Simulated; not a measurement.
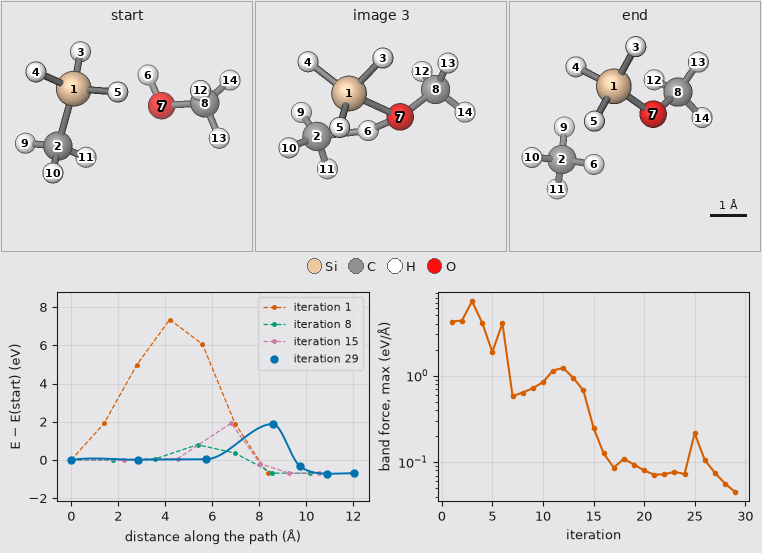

A search for the minimum-energy path of C$_{2}$H$_{10}$OSi, made up at the start of CH6Si and CH₄O by the nudged elastic band. Images are numbered from 0 (start) to 6 (end). The plot follows the band through its iterations. Style: ball-and-stick. Shown at a tilt.

Level of theory: RKS PBE0-D4/def2-SVP. Run with 5 movable images; climbing image.

### Judge this run.

The run is converged, with reservations. The band converged in 29 iterations. The largest component of the band force went from 4.2 to 0.045 eV/Å. The climbing image converged on the top of the path. The largest force component is 0.66 eV/Å at the start and 0.57 eV/Å at the end; unless such forces sit on atoms held in place, that end is no minimum, and the barrier measured from it can be far off. The first iteration put the highest image at 7.35 eV. The highest point, image 3, lies 1.88 eV above the start and 2.58 eV above the end; the end is at −0.69 eV relative to the start. Image 5 lies below both ends, at −0.72 eV, so an end isn't at the bottom of its valley.

Limits of the set-up: the start holds two separate molecules, 2.3 Å apart at their closest, whose relative position is a soft coordinate.

Run time: the run behind this (14 atoms in its input) took 2.3 min on 8 threads of Arm Neoverse V2. Command: `dft run in.yaml --threads 8 --pin off --events-out ev --progress --plain --max-ram 19148MiB`. The host was shared, so the time is rough. The program was a development build.
